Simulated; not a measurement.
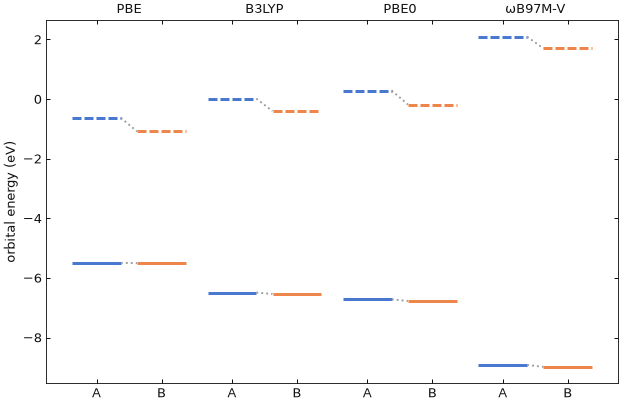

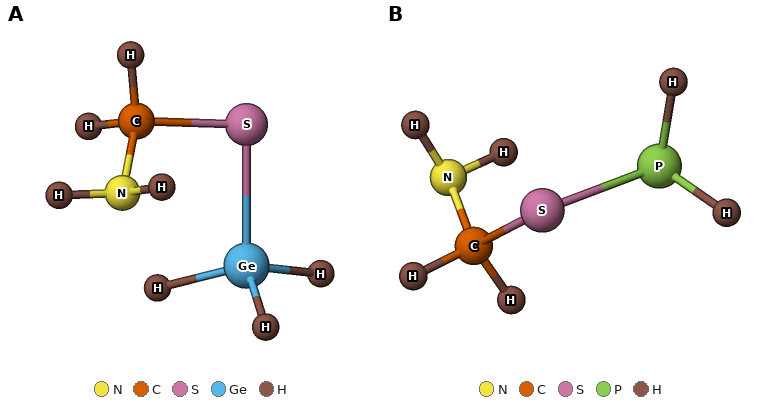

One change: A, CH₇GeNS (SMILES NC[S][GeH3]), becomes B, CH₆NPS (SMILES NCSP). GeH₃ on S is replaced by PH₂. HOMO (solid) and LUMO (dashed) computed in def2-TZVPP at PBE0-D4/def2-TZVP geometries, both minima by their frequencies, gas phase. Empty levels above zero depend strongly on the basis.

What does the change do to HOMO and LUMO?

PBE: the HOMO hardly moves, the LUMO falls by 0.46 eV, and the separation goes from 4.87 to 4.42 eV. B3LYP: the HOMO falls by 0.05 eV, the LUMO falls by 0.42 eV, and the separation goes from 6.51 to 6.13 eV. PBE0: the HOMO falls by 0.06 eV, the LUMO falls by 0.47 eV, and the separation goes from 7.01 to 6.59 eV. ωB97M-V: the HOMO falls by 0.07 eV, the LUMO falls by 0.39 eV, and the separation goes from 11.01 to 10.69 eV.

Do the functionals agree on the effect?

They agree on the direction for both levels; the HOMO shift lies between −0.07 and −0.01 eV and the LUMO shift between −0.47 and −0.39 eV, while the separations themselves differ by up to 6.3 eV between functionals.

Caveats: one conformer of each flexible molecule.
